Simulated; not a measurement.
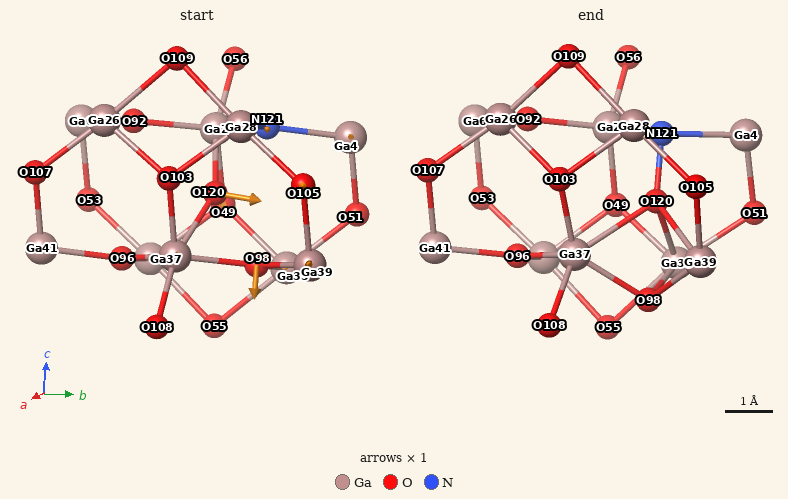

The structure of a defect cell of composition Ga48O72N (cell charge −1) before (left) and after (right) a relaxation, at one scale. The orange arrows give the displacements, at their true length.

The picture is a ball-and-stick view of the atoms within 4.2 Å of the atom that moves most (axes of the cell of the calculation (origin shifted)), seen slightly off an axis.

Level of theory: DFT, PBEsol, PAW, plane waves. Set-up: plane-wave cutoff 420 eV; k-point mesh 1 × 1 × 1; mesh shifted by (0.25, 0.25, 0.25); no spin polarisation; atoms relaxed in a fixed cell; force threshold 0.03 eV/Å; at most 80 steps.

> Summarise the run.

The atom that moves furthest is an O atom (1.08 Å roughly along +b). By element the largest moves are O 1.08 Å, Ga 0.17 Å, N 0.15 Å. The cell stays as it was. Near-neighbour distances that change, for instance: Ga–O 3.200 → 2.188 Å, Ga–O 1.861 → 2.490 Å, Ga–O 2.630 → 2.142 Å, N–O 1.829 → 1.467 Å. New bonds form: Ga–O (2.63 → 2.14 Å), Ga–O (3.20 → 2.19 Å), N–O (1.83 → 1.47 Å). Bonds break: Ga–O (1.86 → 2.49 Å). Bond angles that change, for instance: O–Ga–O 106.1° → 133.8°, O–Ga–O 83.2° → 109.3°, O–Ga–O 164.8° → 142.3°. The energy falls by 7.204 eV per cell of the calculation in 11 geometry steps. The largest force component goes from 6.2 to 0.016 eV/Å. Cost: 24 s on 1 × NVIDIA GB300 Max-Q with 8 threads of Arm Neoverse-V2, peak memory 2.4 GiB.

Limits of the set-up: the cell is charged, on a uniform background, and energies carry no finite-size correction.
